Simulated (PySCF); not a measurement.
C$_{2}$H$_{3}$FO$_{3}$S: excited-state calculation

The run: excited-state calculation of C$_{2}$H$_{3}$FO$_{3}$S. Method and program: TDDFT OLYP/def2-SVPD, vertical, gas phase, core orbitals frozen in the response (PySCF 2.14.0).

The geometry comes from this level: GFN2-xTB. It belongs to a series of runs on one base structure; here: OLYP/def2-SVPD; 6 states.

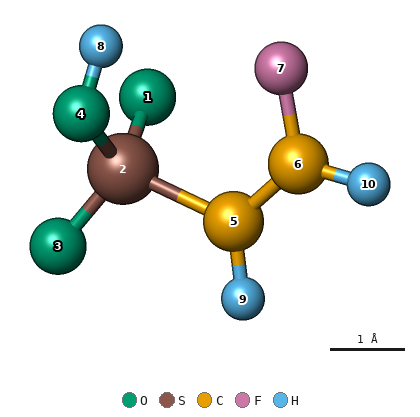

*The structure as given in the input (ball-and-stick view, seen at a tilt; atoms are numbered from 1 in the order of the input).*

Bond lengths as drawn: C–C 1.31 Å, C–F 1.33 Å, C–H 1.07 to 1.08 Å, C–S 1.79 Å, H–O 0.96 Å and O–S 1.42 to 1.60 Å.

Key numbers:

```json
{"quantity": "outcome", "value": "converged"}
{"quantity": "total energy", "value": "−801.134554 hartree"}
{"quantity": "HOMO", "value": "−7.33 eV"}
{"quantity": "LUMO", "value": "−2.20 eV"}
{"quantity": "dipole moment", "value": "4.19 D"}
{"quantity": "mean polarisability", "value": "57.07 a.u."}
{"quantity": "lowest singlet excitation", "value": "5.51 eV"}
{"quantity": "hardware", "value": "1 CPU thread, shared host"}
{"quantity": "wall time", "value": "25 s"}
{"quantity": "peak memory", "value": "0.58 GiB"}
```

Remarks:

Settings chosen away from the usual ones: OLYP/def2-SVPD; 6 states.

Input:
```
{"job": {"kind": "uv", "xc": "OLYP", "basis": "def2-SVPD", "nstates": 6, "ntriplets": 5, "tda": false}, "charge": 0, "multiplicity": 1}
O     -1.459266    -0.549509    -1.192141
S     -0.919780    -0.718619     0.118278
O     -1.187656    -1.906523     0.848702
O     -1.363017     0.532919     1.009799
C      0.859224    -0.495418     0.049044
C      1.338833     0.644707    -0.392825
F      0.523062     1.641416    -0.743460
H     -1.628287     1.260480     0.442455
H      1.465927    -1.324200     0.351683
H      2.379843     0.919399    -0.514063
```

The first line tells a small driver script what to run in PySCF; the rest is the geometry in Å.

Run as:
```bash
OMP_NUM_THREADS=1 python <driver script> task.json out
```

Output:
```
coarse grid: 10000 points
cycle   1  E = -800.6681522008  dE =  1.823e+00  |g| = 1.308e+00  |ddm| = 4.997e+00
cycle   2  E = -798.9728105118  dE =  1.695e+00  |g| = 3.121e+00  |ddm| = 4.892e+00
cycle   3  E = -800.9351825626  dE = -1.962e+00  |g| = 4.968e-01  |ddm| = 4.073e+00
cycle   4  E = -800.9847896933  dE = -4.961e-02  |g| = 2.145e-01  |ddm| = 8.485e-01
cycle   5  E = -800.9914440598  dE = -6.654e-03  |g| = 9.822e-02  |ddm| = 2.616e-01
cycle   6  E = -800.9937642534  dE = -2.320e-03  |g| = 1.593e-02  |ddm| = 1.379e-01
cycle   7  E = -800.9938000358  dE = -3.578e-05  |g| = 9.394e-03  |ddm| = 2.658e-02
cycle   8  E = -800.9938185695  dE = -1.853e-05  |g| = 2.818e-03  |ddm| = 1.196e-02
cycle   9  E = -800.9938201749  dE = -1.605e-06  |g| = 6.893e-04  |ddm| = 4.005e-03
final grid: 95512 points
cycle  10  E = -801.1344329052  dE = -1.422e-05  |g| = 2.479e-02  |ddm| = 2.021e-01
cycle  11  E = -801.1340860677  dE =  3.468e-04  |g| = 4.805e-02  |ddm| = 7.799e-02
cycle  12  E = -801.1345488172  dE = -4.627e-04  |g| = 5.178e-03  |ddm| = 5.581e-02
cycle  13  E = -801.1345540799  dE = -5.263e-06  |g| = 1.331e-03  |ddm| = 6.665e-03
cycle  14  E = -801.1345543676  dE = -2.877e-07  |g| = 4.722e-04  |ddm| = 1.509e-03
cycle  15  E = -801.1345544181  dE = -5.055e-08  |g| = 9.508e-05  |ddm| = 7.757e-04
cycle  16  E = -801.1345544193  dE = -1.182e-09  |g| = 5.968e-05  |ddm| = 1.448e-04
cycle  17  E = -801.1345544200  dE = -7.024e-10  |g| = 9.811e-06  |ddm| = 6.592e-05
```

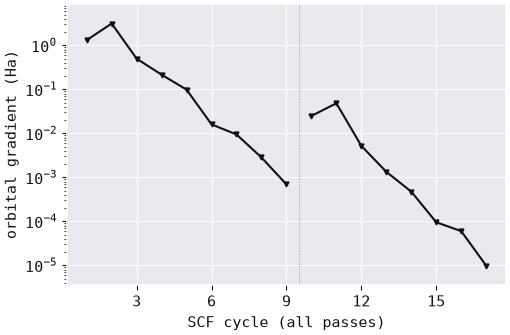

*Convergence of the self-consistent field: orbital gradient against the SCF cycle. The dotted line marks the change from a coarse to the final integration grid.*

The first 9 cycles use a coarse grid, the final grid takes over at cycle 10, and the field converges after 17 cycles in all.

```
converged SCF energy = -801.1345544200

Static polarisability (au): isotropic 57.073, principal 46.460 55.395 69.365

Singlet excitations
state   eV       nm        f      main configurations
  1   5.5077    225.1   0.01232   H-1->L 0.74, H->L 0.23
  2   5.9641    207.9   0.03806   H-3->L 0.42, H->L 0.34, H-1->L 0.18
  3   6.0452    205.1   0.00226   H-2->L 0.95
  4   6.3672    194.7   0.00632   H->L+1 0.81, H-3->L 0.12
  5   6.5190    190.2   0.04353   H-4->L 0.41, H-3->L 0.25, H->L+1 0.16
  6   6.7329    184.1   0.00371   H-1->L+1 0.99

Triplet excitations (Tamm-Dancoff, eV): 4.3502 5.3425 5.7892 5.9405 6.3241
```

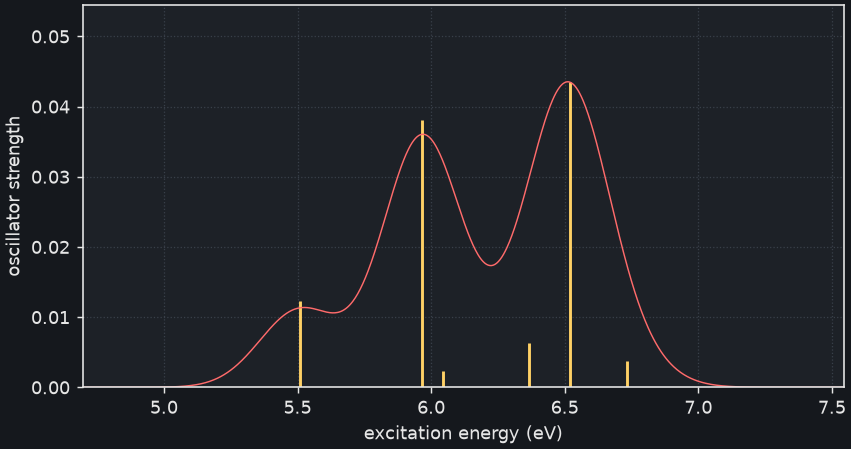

*Computed excitations as sticks (degenerate states added up, dark ones marked on the axis), with a Gaussian envelope of 0.35 eV full width at half maximum, scaled to the tallest.*

Of the 6 states the lowest lies at 5.51 eV (f = 0.012); the strongest line is at 6.52 eV, or 190 nm (f = 0.044).

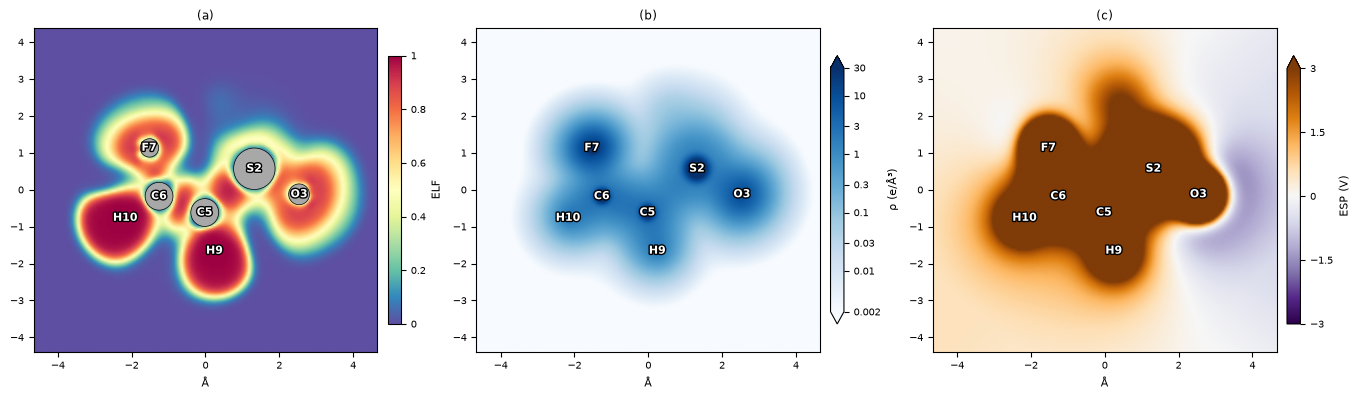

*(a) ELF; (b) electron density; (c) electrostatic potential on the plane of atoms C5, C6 and F7. Grey discs, where drawn, cover atomic cores.*

Atoms in the plane: S, O, C, F and H. C–C (1.31 Å): ρ is about 2.4 e/Å³ halfway; the ELF peaks at about 0.90 between the atoms (a double or triple bond). S–O (1.42 Å): ρ is about 2.4 e/Å³ halfway; the ELF peaks at about 0.80 between the atoms, which marks a polar covalent bond. C–S (1.79 Å): ρ at the midpoint is about 1.4 e/Å³; the ELF peaks at about 0.95 between the atoms (localised, shared-pair bonding). C–H (1.07 Å): ρ at the midpoint is about 2 e/Å³; the ELF climbs to about 1 towards the hydrogen, as it does in any bond to H; a covalent bond by its length.

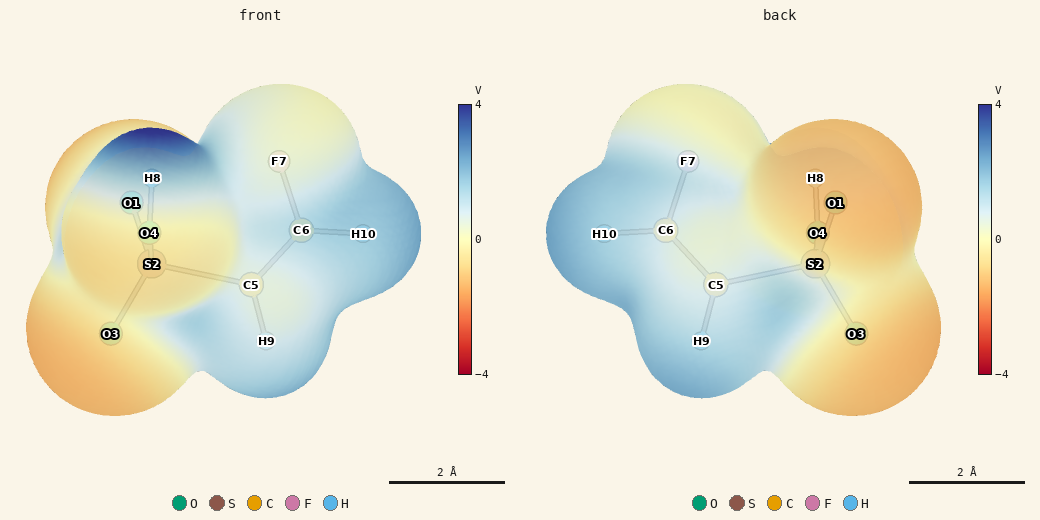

*The molecular electrostatic potential painted on the density surface at 0.004 e/bohr³, seen at a tilt and from behind; red is negative and blue positive.*

Its dipole moment is 4.19 D.

Hardware: one thread of Arm Neoverse V2. The machine was shared with other jobs.
